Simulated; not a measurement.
**A correction line for SPW92/def2-TZVPP: atomisation enthalpy at 298 K**

The atomisation enthalpy at 298 K in kJ/mol of 7 N-containing molecules: x at SPW92/def2-TZVPP, y from tabulated heats of molecules and atoms (CRC Handbook of Chemistry and Physics). Shapes, held fixed at every level: PBE0-D4/def2-TZVP. Flexible molecules stand in one conformer, not always the lowest. Computed values hold a harmonic thermal term (PBE0-D4/def2-TZVP) and the atoms' spin-orbit lowering. Programs: an electronic-structure code.

```
                        molecule  x (kJ/mol)  y (kJ/mol)
         CH6N2 (methylhydrazine)        3360        2875
          C2H5NS (thioacetamide)        3813        3262
              C2H5NO (acetamide)        4076           ?
  C2H8N2 (1,2-dimethylhydrazine)        4680        4030
        C3H7N (cyclopropylamine)        4708        4072
         C5H7N (1-methylpyrrole)        6386        5480
C6H9N (cyclopentanecarbonitrile)        7684        6692
```

**Question.** Fit y = c + s·x to the known rows and predict y for C2H5NO.

**Answer.** 
1. Means of the 6 rows: x = 5105.17, y = 4401.8.
2. Σ(Δx)² = 13344725, Σ(Δx·Δy) = 11713433, so the slope is 11713433/13344725 = 0.87776.
3. Intercept: 4401.8 − (0.87776) × 5105.17 = -79.3. The largest residual of the fit is 46.
4. C2H5NO: -79.3 + 0.87776 × 4076 = 3498 kJ/mol.

The tabulated heats give 3484 kJ/mol, so the prediction is off by +14 kJ/mol, within the largest residual. Uncorrected, SPW92/def2-TZVPP misses C2H5NO by +592 kJ/mol, and the other rows by 703 on average. The line removes about 95 % of this miss. Left out in turn, the other rows are missed by 31 kJ/mol on average, so much of the error is systematic among these molecules.

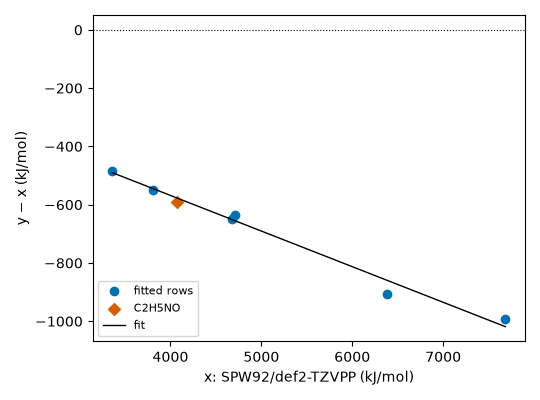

The correction y − x against x, with the fitted line and the withheld molecule.

Run times: 14 timed runs behind this (inputs of 9 to 16 atoms) took 0.55 s to 4.1 min of wall time each (median 32 s), on 2 to 4 threads of various AMD EPYC, Arm Neoverse and Intel Xeon processors (where recorded), plus one NVIDIA H100 GPU for 2 of the runs. Launch command of the longest: `dft run in.yaml --threads 2 --pin off --events-out ev --progress --plain --max-ram 32768MiB --backend cuda --devices 0, --max-vram 18GiB`. Some hosts and some GPUs were shared, so the times are rough. The program was a development build.
